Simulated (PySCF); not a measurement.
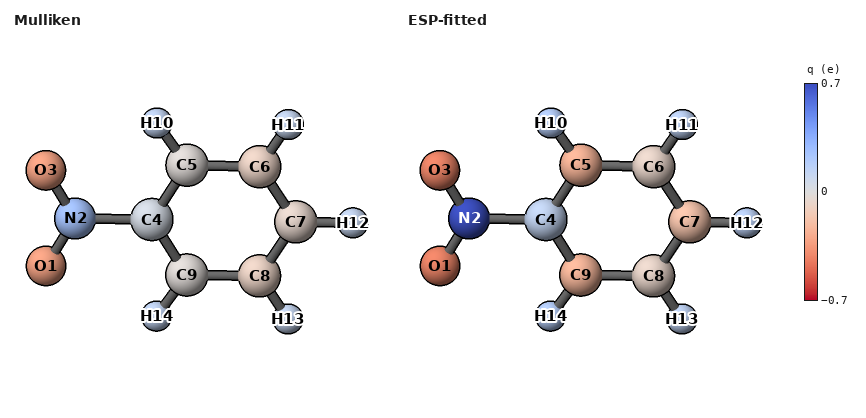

Atomic charges of one calculation by 2 schemes, on one colour scale. The geometry was computed by an optimisation with PBE0-D3(BJ)/def2-SVP. No frequency run is at hand to confirm it as a minimum. Computed with PBE0/pcSseg-1 (PySCF 2.14.0).

Which scheme gives the most polar picture (largest mean size of the charges)?

Answer. The ESP-fitted charges are the largest in size here.

On which atom do the schemes disagree most?

Answer. On N2 (from 0.25 to 0.68 e).

List the charges (e), one line for each set of equivalent atoms.

| atom | Mulliken | ESP-fitted |
| --- | --- | --- |
| O1, O3 | −0.31 | −0.41 |
| N2 | 0.25 | 0.68 |
| C4 | 0.04 | 0.12 |
| C5, C9 | −0.02 | −0.24 |
| C6, C8 | −0.08 | −0.07 |
| C7 | −0.06 | −0.18 |
| H10, H14 | 0.13 | 0.18 |
| H11, H13 | 0.11 | 0.14 |
| H12 | 0.11 | 0.16 |

Run time: the PBE0/pcSseg-1 NMR shielding run behind this (14 atoms in its input) needed 21 s of wall time on one thread of Arm Neoverse V1, with a peak memory of 1.2 GiB. The host was shared with other jobs.
